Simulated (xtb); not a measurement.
# Geometry relaxation of SiNH4IO (charge −1) (part 1 of 5)

SiNH4IO, charge −1, multiplicity 2, computed with GFN2-xTB, GBSA solvent cs2 (xtb 6.7.1).

The geometry was optimised with GFN2-xTB.

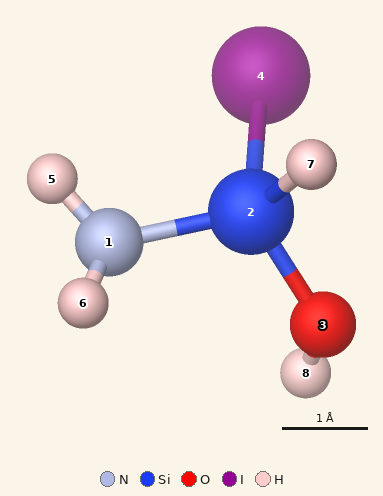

Figure 1. The structure as given in the input (ball-and-stick view, seen at a tilt; atoms are numbered from 1 in the order of the input).

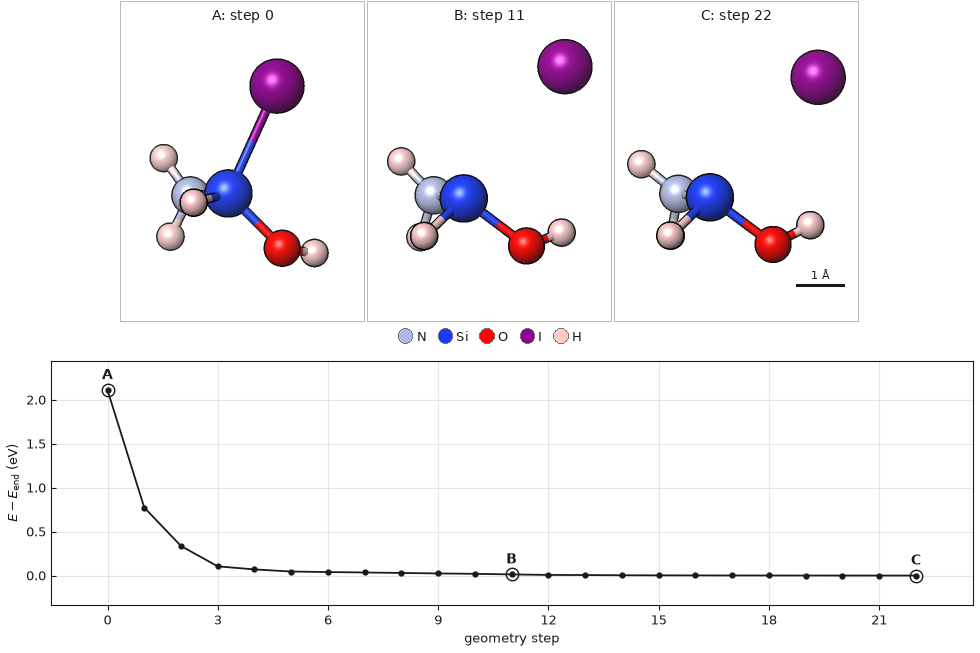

Figure 2. Frames of the relaxation (ball-and-stick view, seen at a tilt) above the curves, on which the letters mark them (steps are counted from 0).

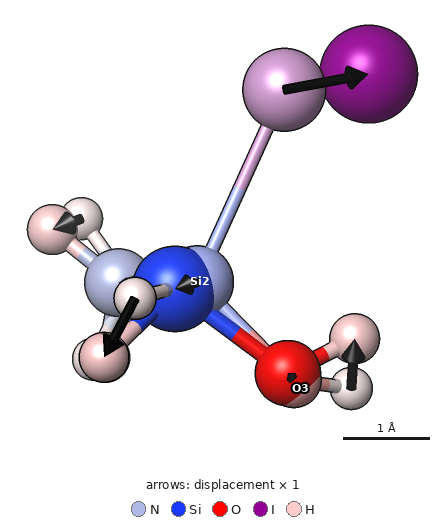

Figure 3. Start (faint) and end (solid) with the displacements as black arrows, at true length (ball-and-stick view, seen at a tilt). The two geometries are laid on each other by the best rigid fit. After 22 geometry steps the energy has fallen by 2.109 eV. The largest move after the best rigid fit is that of I4, 1.09 Å. Largest moves by element: I 1.09 Å, H 0.80 Å, Si 0.31 Å, N 0.14 Å, O 0.10 Å. Distances before and after: Si2–I4 2.472 → 3.428 Å, Si2–O3 1.611 → 1.652 Å, Si2–H7 1.446 → 1.478 Å, N1–Si2 1.714 → 1.737 Å. Bonds break: Si2–I4 (2.47 → 3.43 Å). Among the angles that change: N1–Si2–H7 121.1° → 112.7°, Si2–O3–H8 122.4° → 114.5°, O3–Si2–H7 102.4° → 98.3°. (Atoms are counted from 1 in the order of the input.)

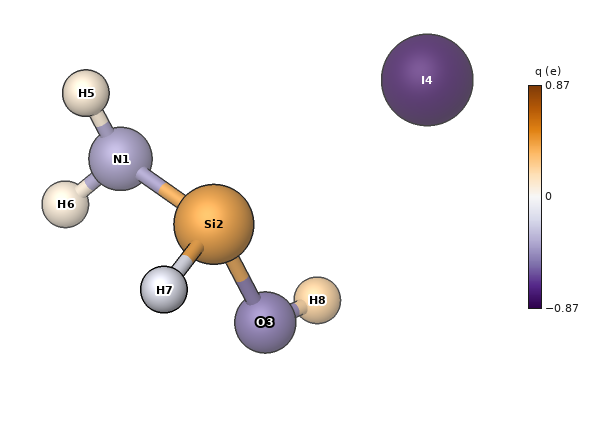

Figure 4. Mulliken charges, as the colour of each atom (ball-and-stick view, seen at a tilt; atoms are numbered from 1 in the order of the input). By element: N −0.44, Si +0.43, O −0.54, I −0.83 and H −0.13 to +0.28 e.

These pictures come from the run below.

The input (geo.gen)
```
8 C
 N Si O I H
   1  1     -0.92765200      0.80680800      0.02549600
   2  2      0.55108400     -0.04829700     -0.11740900
   3  3      0.68350100     -1.15326100      1.04742100
   4  4      0.36467900     -1.11573100     -2.33900800
   5  5     -1.25858100      1.36091000     -0.74589100
   6  5     -1.14755400      1.25555900      0.89905700
   7  5      1.82180700      0.63775400     -0.04216100
   8  5      0.00481600     -1.80094200      1.21669400
```

File detailed.inp
```
$opt
   engine=rf
   microcycle=10
$end
```

Launch command:
```bash
xtb geo.gen --chrg -1 --uhf 1 -o normal --gbsa cs2 --gfn2 -v --wbo -I detailed.inp | tee xtb.out
```

The program's output
```
* xtb version 6.7.1
$$$$$$$$$$$$$$$$$$$$$$$$$$$$$$$$$$$$$$$$$$$$$$$$$$$$$$$$$$$$$$$$$$$$$$$$
 CONSTRAINTS & SCANS: DEBUG SECTION
$$$$$$$$$$$$$$$$$$$$$$$$$$$$$$$$$$$$$$$$$$$$$$$$$$$$$$$$$$$$$$$$$$$$$$$$
   ID    Z sym.   atoms
    1    7 N      1
    2   14 Si     2
    3    8 O      3
    4   53 I      4
    5    1 H      5-8
$$$$$$$$$$$$$$$$$$$$$$$$$$$$$$$$$$$$$$$$$$$$$$$$$$$$$$$$$$$$$$$$$$$$$$$$

           -------------------------------------------------
          |                Calculation Setup                |
           -------------------------------------------------

          program call               : xtb geo.gen --chrg -1 --uhf 1 -o normal --gbsa cs2 --gfn2 -v --wbo -I detailed.inp
          coordinate file            : geo.gen
          xtbhome directory          : .
          path for xtb               : [file]
          xcontrol input file        : detailed.inp
          omp threads                :                     1

           -------------------------------------------------
          |                 G F N 2 - x T B                 |
           -------------------------------------------------

      * Hamiltonian:
        H0-scaling (s, p, d)           1.850000    2.230000    2.230000
        zeta-weighting                 0.500000
      * Dispersion:
        s8                             2.700000
        a1                             0.520000
        a2                             5.000000
        s9                             5.000000
      * Repulsion:
        kExp                           1.500000    1.000000
        rExp                           1.000000
      * Coulomb:
        alpha                          2.000000
        third order                    shell-resolved
        anisotropic                    true
        a3                             3.000000
        a5                             4.000000
        cn-shift                       1.200000
        cn-exp                         4.000000
        max-rad                        5.000000

      * Solvation model:               GBSA
        Solvent                        cs2
        Parameter file                 internal GFN2-xTB/GBSA
        Dielectric constant                2.6400E+00
        Reference state                gsolv [1 M gas/solution]
        Free energy shift                  4.4792E-03 Eh       2.8107E+00 kcal/mol
        Temperature                        2.9815E+02 K
        Density                            1.2600E+00 kg/L
        Solvent mass                       7.6140E+01 g/mol
        Interaction kernel             Still
        Born radius scaling (c1)           1.4064E+00
        Born radii integrator          GBOBC
        Born offset                        1.6537E-03 a0       3.1251E-03 AA
        H-bond correction              false
        Ion screening                  false
        Surface tension                    1.0000E-05 Eh       1.5569E+01 dyn/cm
        Grid points                               230 per atom

          ...................................................
          :                      SETUP                      :
          :.................................................:
          :  # basis functions                  32          :
          :  # atomic orbitals                  30          :
          :  # shells                           14          :
          :  # electrons                        27          :
          :  max. iterations                   250          :
          :  Hamiltonian                  GFN2-xTB          :
          :  restarted?                      false          :
          :  GBSA solvation                   true          :
          :  PC potential                    false          :
          :  electronic temp.          300.0000000     K    :
          :  accuracy                    1.0000000          :
          :  -> integral cutoff          0.2500000E+02      :
          :  -> integral neglect         0.1000000E-07      :
          :  -> SCF convergence          0.1000000E-05 Eh   :
          :  -> wf. convergence          0.1000000E-03 e    :
          :  Broyden damping             0.4000000          :
          :  net charge                         -1          :
          :  unpaired electrons                  1          :
          ...................................................

 iter      E             dE          RMSdq      gap      omega  full diag
   1    -14.8814377 -0.148814E+02  0.898E+00    0.56       0.0  T
   2    -14.8986982 -0.172606E-01  0.501E+00    0.66       1.0  T
   3    -14.8904146  0.828362E-02  0.421E+00    0.64       1.0  T
   4    -14.9106793 -0.202647E-01  0.211E+00    0.78       1.0  T
   5    -14.9123454 -0.166611E-02  0.131E+00    0.84       1.0  T
   6    -14.9124346 -0.891709E-04  0.894E-01    0.88       1.0  T
   7    -14.9133193 -0.884667E-03  0.283E-01    0.93       1.0  T
   8    -14.9133526 -0.333715E-04  0.131E-01    0.94       1.0  T
   9    -14.9133660 -0.133078E-04  0.730E-02    0.95       1.0  T
  10    -14.9133711 -0.518977E-05  0.160E-02    0.95       2.2  T
  11    -14.9133712 -0.610106E-07  0.737E-03    0.95       4.8  T
  12    -14.9133712 -0.958943E-08  0.455E-03    0.95       7.8  T
  13    -14.9133712 -0.300952E-08  0.145E-03    0.95      24.4  T
  14    -14.9133712  0.969235E-09  0.849E-04    0.95      41.6  T
  15    -14.9133712 -0.156406E-08  0.256E-04    0.95     138.1  T

   *** convergence criteria satisfied after 15 iterations ***

         #    Occupation            Energy/Eh            Energy/eV
      -------------------------------------------------------------
         1        2.0000           -0.6511584             -17.7189
       ...           ...                  ...                  ...
         8        2.0000           -0.3846797             -10.4677
         9        2.0000           -0.3628765              -9.8744
        10        2.0000           -0.3140175              -8.5448
        11        2.0000           -0.3026978              -8.2368
        12        2.0000           -0.2932810              -7.9806
        13        2.0000           -0.2918930              -7.9428
        14        1.0000           -0.0452431              -1.2311 (HOMO)
        15                         -0.0104002              -0.2830 (LUMO)
        16                          0.0093830               0.2553
        17                          0.0424414               1.1549
        18                          0.1346325               3.6635
        19                          0.1474114               4.0113
       ...                                ...                  ...
        30                          1.0105631              27.4988
      -------------------------------------------------------------
                  HL-Gap            0.0348430 Eh            0.9481 eV
             Fermi-level           -0.0981948 Eh           -2.6720 eV

 SCC (total)                   0 d,  0 h,  0 min,  0.005 sec
 SCC setup                      ...        0 min,  0.000 sec (  3.880%)
 Dispersion                     ...        0 min,  0.000 sec (  0.536%)
 classical contributions        ...        0 min,  0.000 sec (  0.118%)
 integral evaluation            ...        0 min,  0.001 sec ( 12.031%)
 iterations                     ...        0 min,  0.003 sec ( 61.666%)
 molecular gradient             ...        0 min,  0.001 sec ( 19.957%)
 printout                       ...        0 min,  0.000 sec (  1.592%)

         :::::::::::::::::::::::::::::::::::::::::::::::::::::
         ::                     SUMMARY                     ::
         :::::::::::::::::::::::::::::::::::::::::::::::::::::
         :: total energy             -14.805293300847 Eh    ::
         :: w/o Gsasa/hb/shift       -14.797829356004 Eh    ::
         :: gradient norm              0.117048036442 Eh/a0 ::
         :: HOMO-LUMO gap              0.948124933610 eV    ::
         ::.................................................::
         :: HOMO orbital eigv.        -1.231127484042 eV    ::
         :: LUMO orbital eigv.        -0.283002550432 eV    ::
         ::.................................................::
         :: SCC energy               -14.913367357781 Eh    ::
         :: -> isotropic ES            0.180409233806 Eh    ::
         :: -> anisotropic ES         -0.017890931980 Eh    ::
         :: -> anisotropic XC         -0.026860048916 Eh    ::
         :: -> dispersion             -0.006428766614 Eh    ::
         :: -> Gsolv                  -0.060974315371 Eh    ::
         ::    -> Gelec               -0.053510370528 Eh    ::
         ::    -> Gsasa               -0.011943116258 Eh    ::
         ::    -> Ghb                  0.000000000000 Eh    ::
         ::    -> Gshift               0.004479171415 Eh    ::
         :: repulsion energy           0.108074056934 Eh    ::
         :: add. restraining           0.000000000000 Eh    ::
         :: total charge              -1.000000000000 e     ::
         ::.................................................::
         :: atomisation energy         1.730129124299 Eh    ::
         :::::::::::::::::::::::::::::::::::::::::::::::::::::

      -----------------------------------------------------------
     |                   =====================                   |
     |                        A N C O P T                        |
     |                   =====================                   |
     |               Approximate Normal Coordinate               |
     |                Rational Function Optimizer                |
      -----------------------------------------------------------

          ...................................................
          :                      SETUP                      :
          :.................................................:
          :   optimization level            normal          :
          :   max. optcycles                   200          :
          :   ANC micro-cycles                  10          :
          :   degrees of freedom                18          :
          :.................................................:
          :   RF solver                   davidson          :
          :   write xtbopt.log                true          :
          :   linear?                        false          :
          :   energy convergence         0.5000000E-05 Eh   :
          :   grad. convergence          0.1000000E-02 Eh/α :
          :   maximum RF displ.          1.0000000          :
          :   Hlow (freq-cutoff)         0.1000000E-01      :
          :   Hmax (freq-cutoff)         5.0000000          :
          :   S6 in model hess.         20.0000000          :
          ...................................................

generating ANC from exact Hessian ...
Using Lindh-Hessian (1995)
 Shifting diagonal of input Hessian by    8.6409571658449709E-003
 Lowest  eigenvalues of input Hessian
    0.000000    0.000000    0.000000    0.000000    0.000000    0.000000
    0.010000    0.010683    0.024444    0.028572    0.035133    0.045661
    0.061822    0.090231    0.137010    0.170943    0.274715    0.290138
 Highest eigenvalues
    0.484085    0.771459    1.137611    1.401898    1.579824    1.919035

........................................................................
.............................. CYCLE    1 ..............................
........................................................................

 iter      E             dE          RMSdq      gap      omega  full diag
   1    -14.9133712 -0.149134E+02  0.128E-04    0.95       0.0  T
   2    -14.9133712 -0.121361E-10  0.827E-05    0.95     427.4  T
   3    -14.9133712 -0.179678E-10  0.452E-05    0.95     782.2  T
     SCC iter.                  ...        0 min,  0.001 sec
     gradient                   ...        0 min,  0.001 sec
 * total energy  :   -14.8052933 Eh     change       -0.2705907E-09 Eh
   gradient norm :     0.1170490 Eh/α   predicted     0.0000000E+00 (-100.00%)
   displ. norm   :     0.7894359 α      lambda       -0.7937473E-01
   maximum displ.:     0.4799591 α      in ANC's #4, #6, #7, ...
```

Time and hardware: the xtb run behind this (8 atoms in its input) took 0.11 s (wall time) on one thread of Arm Neoverse V1. The host was shared, so the time is rough.
